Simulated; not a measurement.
**Single-point calculation, with input and output: BH**

- system: BH
- method: wB97M-V/def2-TZVPP, RKS

The geometry was optimised with B3LYP/def2-SVP.

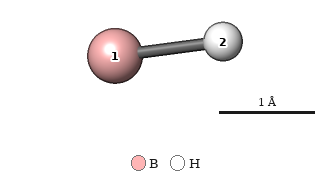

Figure 1. The input geometry (ball-and-stick view, seen at a tilt; atoms are numbered from 1 in the order of the input). Bond lengths as drawn: B–H 1.25 Å.

Results in brief

| quantity | value |
| --- | --- |
| outcome | converged |
| total energy | −25.279798 hartree |
| basis functions | 45 |
| SCF solution under orbital rotations | stable |
| hardware | 1 thread of Arm Neoverse V1, 112 GiB of memory available, shared host |
| wall time | 0.68 s |
| peak memory | 0.084 GiB |

The input
```yaml
crystal:
  periodic: [false, false, false]
  atoms:
    - symbol: B
      position_ang: [0.014563, -0.474820, 0.385332]
    - symbol: H
      position_ang: [-1.084863, -1.043080, 0.543268]
basis:
  gaussian:
    orbitals: def2-TZVPP
hamiltonian:
  xc: {name: wB97M-V}
```

Launched with:
```bash
dft run job.yaml --threads 1 --pin off --max-ram 3480MiB --events-out events.jsonl --progress --plain --runs-dir runs
```

Log
```
Functional definition: wB97M-V
  name "wB97M-V"
  parameter omega = 0.3/bohr
  parameter cx = 0.15
  parameter cx01 = 1.007
  parameter cx10 = 0.259
  parameter css00 = 0.443
  parameter css04 = -1.437
  parameter css10 = -4.535
  parameter css20 = -3.390
  parameter css43 = 4.278
  parameter cos00 = 1.000
  parameter cos10 = 1.358
  parameter cos20 = 2.924
  parameter cos21 = -8.812
  parameter cos60 = -1.390
  parameter cos61 = 9.142
  parameter b = 6.0
  parameter c = 0.01
  gx(w, u) = 1 - cx + cx01*u + cx10*w
  gss(w, u) = css00 + css04*u^4 + css10*w + css20*w^2 + css43*w^4*u^3
  gos(w, u) = cos00 + cos10*w + (cos20 + cos21*u)*w^2 + (cos60 + cos61*u)*w^6
  exchange = spin_sum(e_x_unif_sr(omega)*gx(b97_w, b97_u_x)) + cx*exact_x_sr(omega) + exact_x_lr(omega)
  correlation = spin_sum(e_c_pw_mod_same_spin*gss(b97_w, b97_u_same))
      + integral(e_c_pw_mod_opposite_spin*gos(b97_w_opposite, b97_u_opposite)) + vv10(b, c)
228 factors; their error is unknown
67 factors; integrals over basis functions are off by at most 4.9e-5 eV
mean field evaluation 1: about -687.7347 eV, gradient 6.1e0 eV
mean field evaluation 2: about -687.8912 eV, gradient 1.2e0 eV
mean field evaluation 4: about -687.9029 eV, gradient 8.2e-2 eV
mean field evaluation 8: about -687.8983 eV, gradient 1.1e-3 eV
mean field -687.89832161 eV, -25.2797970450 hartree, gradient 1.8e-5 eV, S^2 0.000000; 0 other end points of the search recorded, 0 dependent functions left out
reference -687.89835530 eV, -25.2797982830 hartree; 3, 3 occupied and 42, 42 virtual orbitals, 228 factors
Total energy: -687.89835530 eV, -25.2797982830 hartree
```
